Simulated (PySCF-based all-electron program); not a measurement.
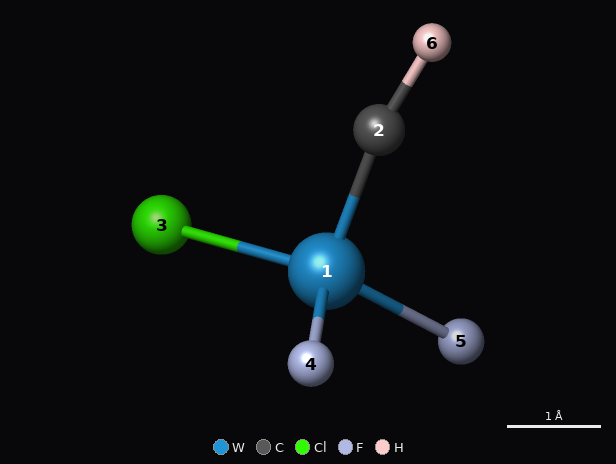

(Drawn from a calculation with PySCF-based all-electron program.)

Numbered structure. The species is neutral and a spin singlet. Geometry: a fixed input geometry, not necessarily a minimum.

### How are the neighbours of atom 1 arranged?

W1 has 4 neighbours (C2 at 1.71, Cl3 at 2.23, F4 at 1.81, F5 at 2.00 Å); the arrangement is tetrahedral.
